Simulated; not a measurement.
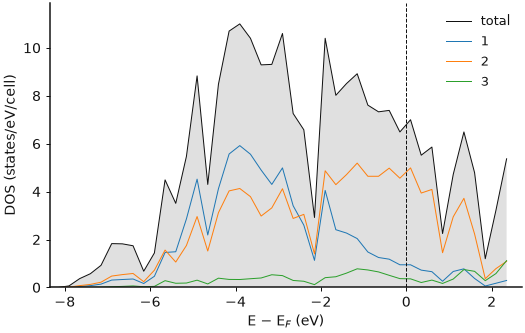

Density of states. Energies are counted from the Fermi level. The partial curves are projected on Löwdin-orthogonalised atomic shells.

System: LaOs$_{3}$Pd$_{2}$, space group P1, 6 atoms in the cell, a cell with substituted atoms.

Level of theory: DFT with PBE, PAW plane waves, no spin polarisation, 4×4×4 k mesh, 420 eV cutoff.

Assign each number in the legend. The candidates: La 5d, Os 5d, Pd 4d.

1 is Pd 4d; 2 is Os 5d; 3 is La 5d.

What is the density of states at the Fermi level?

It is a metal. The density of states at the Fermi level is about 6.7 per eV and cell (mean within 0.25 eV), or 1.1 per atom.

The structure was built from a prototype or by substitution, so it need not be a known phase. The atoms aren't at rest in this cell (largest force 1.9 eV/Å), so the relaxed material can differ. Spin-orbit coupling is left out, which matters for Os.

The run behind this (6 atoms in its input) took 45 s on 2 threads (processor not recorded). The program was a development build.
